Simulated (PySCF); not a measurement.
# NMR shielding calculation, with input and output: C3H2F2N2

The run: NMR shielding calculation of C3H2F2N2, SMILES Fc1cc(F)[nH]n1. Method and program: GIAO PBE0/pcSseg-1 NMR shielding, non-relativistic, IEF-PCM benzene (PySCF 2.14.0).

The geometry comes from this level: PBE0-D3(BJ)/def2-SVP. Figures and captions count atoms from 1; the log counts them from 0 in places.

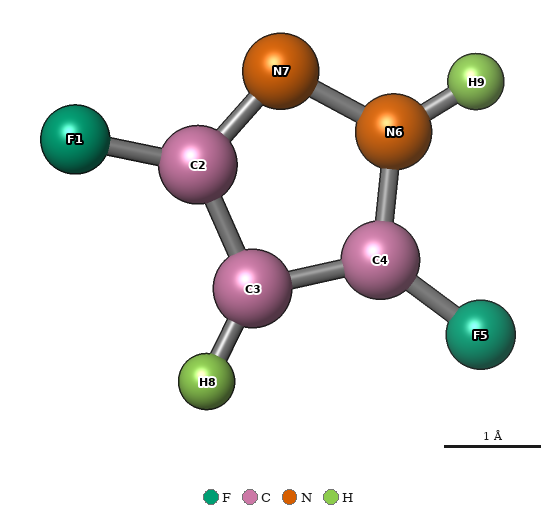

**Figure 1.** The structure (ball-and-stick view, seen on its broad side; atoms are numbered from 1 in the order of the input).

**Input file**
```
{"job": {"kind": "nmr", "xc": "PBE0", "basis": "pcSseg-1", "solvent": "benzene", "scf": {"guess": "huckel", "damp": 0.2}, "pop": false}, "charge": 0, "multiplicity": 1}
F     -2.246019    -2.762142    -1.345574
C     -1.871889    -1.681611    -0.698713
C     -0.536338    -1.316547    -0.414680
C     -0.715289    -0.130435     0.259273
F      0.152018     0.701110     0.782972
N     -2.034323     0.123284     0.334597
N     -2.767165    -0.834154    -0.257822
H      0.388050    -1.829158    -0.659552
H     -2.482575     0.919314     0.769810
```

The first line tells a small driver script what to run in PySCF; the rest is the geometry in Å.

Command:
```bash
OMP_NUM_THREADS=1 python <driver script> task.json out
```

**What the program printed**
```
damping 0.20 in the first 6 cycles
final grid: 89560 points
cycle   1  E = -418.6540991932  dE =  2.844e+00  |g| = 5.571e+00  |ddm| = 5.354e+00
cycle   2  E = -418.4322807407  dE =  2.218e-01  |g| = 5.303e+00  |ddm| = 7.399e+00
cycle   3  E = -404.8518244336  dE =  1.358e+01  |g| = 8.869e+00  |ddm| = 1.383e+01
cycle   4  E = -389.0237875821  dE =  1.583e+01  |g| = 1.022e+01  |ddm| = 3.763e+01
cycle   5  E = -355.7478912328  dE =  3.328e+01  |g| = 1.277e+01  |ddm| = 4.171e+01
cycle   6  E = -245.3075707871  dE =  1.104e+02  |g| = 2.176e+01  |ddm| = 2.235e+01
cycle   7  E = -279.9726899566  dE = -3.467e+01  |g| = 2.053e+01  |ddm| = 1.849e+01
cycle   8  E = -370.9232390428  dE = -9.095e+01  |g| = 1.020e+01  |ddm| = 2.577e+01
cycle   9  E = -381.0403473527  dE = -1.012e+01  |g| = 1.306e+01  |ddm| = 3.372e+01
cycle  10  E = -413.8727322032  dE = -3.283e+01  |g| = 6.362e+00  |ddm| = 2.884e+01
cycle  11  E = -419.2581477400  dE = -5.385e+00  |g| = 3.963e+00  |ddm| = 7.268e+00
cycle  12  E = -418.1149114908  dE =  1.143e+00  |g| = 4.228e+00  |ddm| = 1.002e+01
cycle  13  E = -424.0364911092  dE = -5.922e+00  |g| = 8.921e-01  |ddm| = 7.050e+00
cycle  14  E = -424.1694096367  dE = -1.329e-01  |g| = 3.348e-01  |ddm| = 7.496e-01
cycle  15  E = -424.1839629374  dE = -1.455e-02  |g| = 2.183e-01  |ddm| = 3.072e-01
cycle  16  E = -424.1914383997  dE = -7.475e-03  |g| = 8.012e-02  |ddm| = 1.784e-01
cycle  17  E = -424.1927755282  dE = -1.337e-03  |g| = 2.001e-02  |ddm| = 6.895e-02
cycle  18  E = -424.1928491069  dE = -7.358e-05  |g| = 7.967e-03  |ddm| = 1.567e-02
cycle  19  E = -424.1928587183  dE = -9.611e-06  |g| = 3.253e-03  |ddm| = 6.421e-03
cycle  20  E = -424.1928607446  dE = -2.026e-06  |g| = 3.173e-04  |ddm| = 2.551e-03
cycle  21  E = -424.1928607624  dE = -1.780e-08  |g| = 5.079e-05  |ddm| = 2.689e-04
cycle  22  E = -424.1928607629  dE = -4.995e-10  |g| = 2.025e-05  |ddm| = 6.151e-05
converged SCF energy = -424.1928607629

GIAO shielding tensors (ppm)
atom      isotropic    diamagn.    paramagn.     s11        s22        s33       span
  0 F      303.091     467.301    -164.210    208.327    331.974    368.974    160.647
  1 C       17.188     251.065    -233.877    -56.927     40.732     67.759    124.686
  2 C      108.220     255.884    -147.664     70.804     89.234    164.624     93.820
  3 C       24.818     245.420    -220.602    -32.745     34.969     72.230    104.976
  4 F      308.307     474.455    -166.147    221.367    309.755    393.800    172.433
  5 N       85.229     327.834    -242.605     17.966    104.025    133.694    115.728
  6 N       -4.362     325.696    -330.058   -213.193     28.533    171.573    384.766
  7 H       25.713      30.172      -4.458     22.476     25.839     28.824      6.348
  8 H       23.050      31.736      -8.687     17.188     22.766     29.195     12.007
```

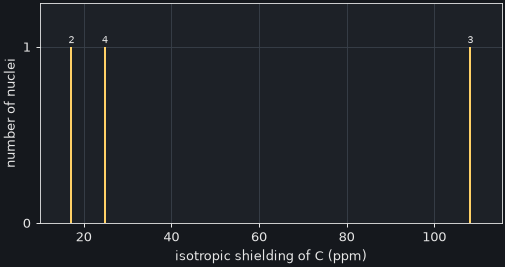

**Figure 2.** Isotropic shieldings of the carbon nuclei in this fixed geometry, labelled by atom number; shielding grows to the right, so chemical shift grows to the left. The least shielded is C2 (17.2 ppm), the most shielded C3 (108.2 ppm).

**Summary**

| quantity | value |
| --- | --- |
| outcome | converged |
| total energy | −424.192861 hartree |
| HOMO | −7.52 eV |
| LUMO | 0.45 eV |
| dipole moment | 2.79 D |
| isotropic shielding, F | 303.1 to 308.3 ppm |
| isotropic shielding, C | 17.2 to 108.2 ppm |
| isotropic shielding, N | −4.4 to 85.2 ppm |
| isotropic shielding, H | 23.0 to 25.7 ppm |
| hardware | 1 CPU thread, shared host |
| wall time | 10 s |
| peak memory | 0.61 GiB |

Hardware used: one thread of Intel Xeon 6975P-C. The machine was shared with other jobs.
